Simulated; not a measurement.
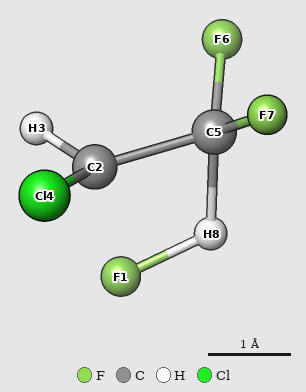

Starting structure of C2H2ClF3. A ball-and-stick model, seen from a free direction.

The reaction that was planned forms F1–H8 and breaks F1–C2, C5–H8 (atoms numbered from 1 in input order).

The calculation used RKS PBE0-D4/def2-SVP.

Input file:
```yaml
crystal:
  periodic: [false, false, false]
  atoms:
    - {symbol: F, position_ang: [-1.302300, -0.804800, -0.503900]}
    - {symbol: C, position_ang: [0.175300, -0.273800, -0.628100]}
    - {symbol: H, position_ang: [0.754500, -1.193800, -0.711900]}
    - {symbol: Cl, position_ang: [0.284100, 0.744200, -1.997200]}
    - {symbol: C, position_ang: [0.062300, 0.328200, 0.789200]}
    - {symbol: F, position_ang: [0.985000, -0.214000, 1.632000]}
    - {symbol: F, position_ang: [0.220900, 1.673400, 0.829700]}
    - {symbol: H, position_ang: [-1.180000, -0.259500, 0.590300]}
basis:
  gaussian: {orbitals: def2-SVP}
hamiltonian: {xc: pbe0, dispersion: d4}
relax: {f_tol: 0.08, max_steps: 120, escape_saddle: false, constraints: [{distance: [0, 7]}, {distance: [0, 1]}, {distance: [4, 7]}]}
```

**Predict the outcome.**

The optimiser took 4 steps. The largest move after the best rigid fit is that of Cl4, 0.035 Å. By element the largest moves are Cl 0.035 Å, F 0.030 Å, C 0.019 Å, H 0.018 Å. Some distances before and after: C2–C5 1.544 → 1.522 Å, C5–F7 1.355 → 1.335 Å, C5–F6 1.362 → 1.343 Å, C2–H3 1.090 → 1.096 Å.

Final geometry:

```xyz
8

F    -1.3037   -0.8156   -0.5008
C     0.1718   -0.2756   -0.6097
H     0.7583   -1.1953   -0.7156
Cl    0.2761    0.7584   -1.9663
C     0.0764    0.3342    0.7811
F     0.9637   -0.2156    1.6265
F     0.2241    1.6606    0.8029
H    -1.1669   -0.2512    0.5820
```

Time and hardware: the PBE0-D4/def2-SVP run behind this (8 atoms in its input) took 6 s (wall time) on 4 threads (processor not recorded). The program was a development build.
